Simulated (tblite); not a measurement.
# doublet CH7NSn+ at 3 levels

Aim: a comparison of 3 runs (IPEA1-xTB, GFN2-xTB, GFN1-xTB) of doublet CH7NSn+. 

Program for the calculation: tblite 0.8.0.

### Step 1. The system as given

The species is CH7NSn+ (10 atoms), meant as a doublet with charge +1. As SMILES of the parent species, `N[CH2][SnH3]`. Geometry: a GFN2-xTB relaxation, a rough one for these elements and not checked as a minimum. This is one conformer, not always the lowest. That shape belongs to the parent species and isn't relaxed for this state.

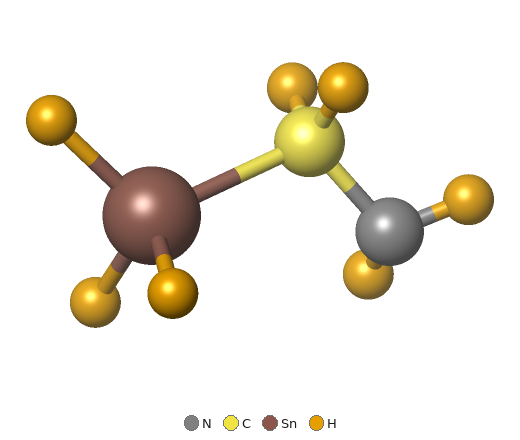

The structure, seen from a chosen angle (nitrogen grey, carbon yellow, tin brown, hydrogen amber).

### Step 2. Energy and forces at IPEA1-xTB (run 1)

geom.xyz

```xyz
10

N     -0.645600     0.271360    -1.435560
C     -0.402590     0.737760    -0.090700
Sn     0.879170    -0.699890     0.937290
H     -1.296930    -0.504750    -1.425940
H     -1.054760     1.007890    -1.999620
H      0.134430     1.683130    -0.142740
H     -1.312670     0.910540     0.495470
H      0.143520    -2.192530     1.034280
H      1.254600    -0.272700     2.507940
H      2.300820    -0.940800     0.119590
```

run.py

```python
# IPEA1-xTB energy and gradient with ASE
import json
import numpy as np
from ase.io import read
from tblite.ase import TBLite
from ase.units import Debye

molecule = read("geom.xyz")
start = molecule.get_positions()

molecule.calc = TBLite(
    method="IPEA1-xTB",
    charge=1,
    multiplicity=2,
    accuracy=0.1,
    spin_polarization=1.0,
)
print(f"Energy: {molecule.get_potential_energy():.6f} eV")
print(f"Dipole: {np.linalg.norm(molecule.get_dipole_moment()) / Debye:.4f} D")
print("Charges:", np.round(molecule.get_charges(), 4))
print("Forces (eV/angstrom):")
for a, F in zip(molecule, molecule.get_forces()):
    print(f"{a.symbol:<2} {F[0]:11.6f} {F[1]:11.6f} {F[2]:11.6f}")
json.dump(dict(energy=molecule.get_potential_energy(), forces=molecule.get_forces().tolist(), dipole=molecule.get_dipole_moment().tolist(), charges=molecule.get_charges().tolist(),
               symbols=molecule.get_chemical_symbols(), start=start.tolist(), final=molecule.positions.tolist()), open("results.json", "w"))
```

The run is started by

```
python run.py
```

Log:

```text
------------------------------------------------------------
  cycle        total energy    energy error   density error
------------------------------------------------------------
      1     -11.94697940343  -1.2092371E+01   2.8997631E-01
      2     -12.02680125087  -7.9821847E-02   1.7672554E-01
      3     -12.02817649714  -1.3752463E-03   1.2289542E-01
      4     -12.07861187712  -5.0435380E-02   5.0758206E-02
      5     -12.09407977338  -1.5467896E-02   4.1426901E-03
      6     -12.09413487516  -5.5101780E-05   1.7913181E-03
      7     -12.09413899152  -4.1163595E-06   1.0971597E-03
      8     -12.09414176496  -2.7734429E-06   3.8013075E-04
      9     -12.09414268203  -9.1706213E-07   8.1500473E-05
     10     -12.09414269830  -1.6271043E-08   1.2468899E-05
     11     -12.09414269928  -9.8444985E-10   3.9217212E-06
     12     -12.09414269932  -3.8616221E-11   1.7220642E-06
------------------------------------------------------------

 total:                                   0.029 sec
Energy: -329.098386 eV
Dipole: 3.4685 D
Charges: [-0.185   0.0455  0.1807  0.2266  0.2514  0.1132  0.1532  0.0599  0.0821
  0.0724]
Forces (eV/angstrom):
N    -0.785427    0.673413    3.392070
C    -0.407048    0.711494   -2.626924
Sn    1.077889   -1.706469    0.895908
H     0.028189   -0.311008   -0.146483
H     0.841927    0.124114   -0.669163
H     0.044483    0.058399   -0.038653
H     0.167734   -0.876299    0.095508
H    -0.052608    0.683406   -0.230634
H    -0.348604    0.238003   -0.658748
H    -0.566535    0.404947   -0.012880
```

Wall time 2.6 s (1 thread of Intel Xeon at 2.50GHz (Skylake/Cascade Lake), shared host); peak memory 0.09 GiB.

### Step 3. Energy and forces at GFN2-xTB (run 2)

calc.py

```python
# GFN2-xTB energy and gradient
import json
import numpy as np
from tblite.interface import Calculator
from tblite.interface import symbols_to_numbers

geometry = """
N     -0.645600     0.271360    -1.435560
C     -0.402590     0.737760    -0.090700
Sn     0.879170    -0.699890     0.937290
H     -1.296930    -0.504750    -1.425940
H     -1.054760     1.007890    -1.999620
H      0.134430     1.683130    -0.142740
H     -1.312670     0.910540     0.495470
H      0.143520    -2.192530     1.034280
H      1.254600    -0.272700     2.507940
H      2.300820    -0.940800     0.119590
"""
lines = [l.split() for l in geometry.strip().splitlines()]
symbols = [l[0] for l in lines]
numbers = np.array(symbols_to_numbers(symbols))
positions = np.array([l[1:4] for l in lines], float) / 0.529177210903

calculator = Calculator("GFN2-xTB", numbers, positions, charge=1, uhf=1)
calculator.set("accuracy", 0.1)
result = calculator.singlepoint()

print(f"E(total): {result.get('energy') * 2625.4996:.8f} kJ/mol")
eps = np.atleast_2d(result.get("orbital-energies")) * 27.211386
occ = np.atleast_2d(result.get("orbital-occupations"))
filled = occ.sum(axis=0) if eps.shape[0] == 1 else occ[0]
homo = np.nonzero(filled > 0.5)[0].max()
print(f"HOMO {eps[0, homo]:.4f} eV")
if homo + 1 < eps.shape[1]:
    print(f"LUMO {eps[0, homo + 1]:.4f} eV, gap {eps[0, homo + 1] - eps[0, homo]:.4f} eV")
mu = result.get("dipole") * 2.541746
print(f"dipole: {np.linalg.norm(mu):.4f} D, components " + " ".join(f"{c:.4f}" for c in mu))
q = result.get("charges")
g = result.get("gradient")
print("atom     charge      dE/dx        dE/dy        dE/dz   (Eh/bohr)")
for i, s in enumerate(symbols):
    print(f"{s:<2}{i + 1:<3} {q[i]:9.4f} {g[i, 0]:12.7f} {g[i, 1]:12.7f} {g[i, 2]:12.7f}")
print(f"gradient norm {np.linalg.norm(g):.6f} Eh/bohr")
out = {k: np.asarray(result.get(k)).tolist() for k in ("energy", "gradient", "charges", "dipole", "orbital-energies", "orbital-occupations")}
out.update(symbols=symbols, positions=(positions * 0.529177210903).tolist())
json.dump(out, open("results.json", "w"))
```

The run is started by

```
python calc.py
```

Log:

```text
------------------------------------------------------------
  cycle        total energy    energy error   density error
------------------------------------------------------------
      1     -9.963595609268  -1.0060916E+01   2.4076034E-01
      2     -9.895152961468   6.8442648E-02   2.6178955E-01
      3     -10.16401709458  -2.6886413E-01   2.1028424E-01
      4     -10.16123481693   2.7822777E-03   2.6613517E-01
      5     -10.02473999498   1.3649482E-01   1.6407659E-01
      6     -10.16727462934  -1.4253463E-01   1.7048198E-01
[... 15 lines of this table left out ...]
     22     -10.17156221201  -3.4549075E-10   2.2107142E-06
     23     -10.17156221202  -9.8978603E-12   6.5948238E-07
------------------------------------------------------------

 total:                                   0.014 sec
E(total): -26705.43251904 kJ/mol
HOMO -16.7742 eV
LUMO -10.2998 eV, gap 6.4744 eV
dipole: 2.2316 D, components -1.7867 1.1653 -0.6555
atom     charge      dE/dx        dE/dy        dE/dz   (Eh/bohr)
N 1     -0.1614    0.0159702   -0.0147468   -0.0478194
C 2     -0.0019    0.0151807   -0.0160214    0.0483859
Sn3      0.1101   -0.0207820    0.0269545   -0.0208112
H 4      0.2267   -0.0006757    0.0078284    0.0032169
H 5      0.2460   -0.0140963   -0.0019372    0.0119244
H 6      0.1150   -0.0037283   -0.0018630    0.0000468
H 7      0.1437   -0.0022347    0.0133190   -0.0061400
H 8      0.0901    0.0062585   -0.0014101    0.0035419
H 9      0.1158    0.0041790   -0.0070533    0.0007592
H 10     0.1159   -0.0000714   -0.0050702    0.0068955
gradient norm 0.089599 Eh/bohr
```

Run time: 0.51 s. Hardware: 1 thread of Intel Xeon at 2.50GHz (Skylake/Cascade Lake), shared host.

### Step 4. Energy and gradient at GFN1-xTB (run 3)

Edit geom.xyz of step 2 so:

```diff
@@ -1,3 +1,3 @@
 10
-
+start geometry
 N     -0.645600     0.271360    -1.435560
```

job.py

```python
import json
import numpy as np
from tblite.interface import Calculator
from tblite.interface import symbols_to_numbers

symbols = list(map(str, np.loadtxt("geom.xyz", skiprows=2, usecols=0, dtype=str, ndmin=1)))
numbers = np.array(symbols_to_numbers(symbols))
positions = np.loadtxt("geom.xyz", skiprows=2, usecols=(1, 2, 3), ndmin=2) / 0.52917721

tb = Calculator("GFN1-xTB", numbers, positions, charge=1, uhf=1)
tb.set("verbosity", 0)
tb.set("accuracy", 0.1)
tb.add("spin-polarization", 1.0)
sp = tb.singlepoint()

print(f"Energy: {sp.get('energy') * 2625.4996:.8f} kJ/mol")
eps = np.atleast_2d(sp.get("orbital-energies")) * 27.211386
occ = np.atleast_2d(sp.get("orbital-occupations"))
filled = occ.sum(axis=0) if eps.shape[0] == 1 else occ[0]
homo = np.nonzero(filled > 0.5)[0].max()
print("  MO   occupation   energy/eV")
for i in range(max(0, homo - 4), min(eps.shape[1], homo + 5)):
    print(f"{i + 1:4d} {filled[i]:10.4f} {eps[0, i]:12.4f}")
mu = sp.get("dipole") * 2.541746
print(f"dipole: {np.linalg.norm(mu):.4f} D, components " + " ".join(f"{c:.4f}" for c in mu))
q = sp.get("charges")
g = sp.get("gradient")
print("atom     charge      dE/dx        dE/dy        dE/dz   (Eh/bohr)")
for i, s in enumerate(symbols):
    print(f"{s:<2}{i + 1:<3} {q[i]:9.4f} {g[i, 0]:12.7f} {g[i, 1]:12.7f} {g[i, 2]:12.7f}")
print(f"gradient norm {np.linalg.norm(g):.6f} Eh/bohr")
out = {k: np.asarray(sp.get(k)).tolist() for k in ("energy", "gradient", "charges", "dipole", "orbital-energies", "orbital-occupations")}
out.update(symbols=symbols, positions=(positions * 0.529177210903).tolist())
json.dump(out, open("results.json", "w"))
```

The run is started by

```
python job.py
```

Log:

```text
Energy: -28986.19432920 kJ/mol
  MO   occupation   energy/eV
   6     1.0000     -20.2188
   7     1.0000     -18.7497
   8     1.0000     -18.0868
   9     1.0000     -17.9975
  10     1.0000     -17.5104
  11     0.0000     -11.1826
  12     0.0000      -9.7360
  13     0.0000      -9.6243
  14     0.0000      -8.8838
dipole: 2.6716 D, components -2.1713 1.2111 -0.9779
atom     charge      dE/dx        dE/dy        dE/dz   (Eh/bohr)
N 1     -0.2728    0.0200284   -0.0114535   -0.0494777
C 2      0.0942    0.0077041   -0.0155119    0.0389073
Sn3      0.1563   -0.0147100    0.0241144   -0.0147866
H 4      0.2561   -0.0033326    0.0064652    0.0018867
H 5      0.2890   -0.0157581   -0.0023480    0.0106863
H 6      0.0844   -0.0015524    0.0006967    0.0004076
H 7      0.1146   -0.0041019    0.0149808   -0.0006795
H 8      0.0767    0.0043580   -0.0050161    0.0034820
H 9      0.1014    0.0046849   -0.0060359    0.0050126
H 10     0.1001    0.0026796   -0.0058917    0.0045612
gradient norm 0.081746 Eh/bohr
```

Wall time 0.67 s (1 thread of Intel Xeon at 2.50GHz (Skylake/Cascade Lake), shared host).

### Step 5. Overview of the runs

| run | level | spin polarization | energy (Eh) | largest force (eV/Å) | wall time |
| --- | --- | --- | --- | --- | --- |
| 1 | IPEA1-xTB | 1 | -12.094143 | 3.546 | 2.6 s |
| 2 | GFN2-xTB | – | -10.171562 | 2.735 | 0.51 s |
| 3 | GFN1-xTB | 1 | -11.040259 | 2.807 | 0.67 s |

### Step 6. Summary of results

| quantity | value |
| --- | --- |
| run 3: total energy | -11.04026 Eh |
| run 3: HOMO energy (α spin) | -17.51 eV |
| run 3: LUMO energy (α spin) | -11.18 eV |
| run 3: largest force on an atom | 2.807 eV/Å |

All runs together took 3.8 s, the longest 2.6 s.
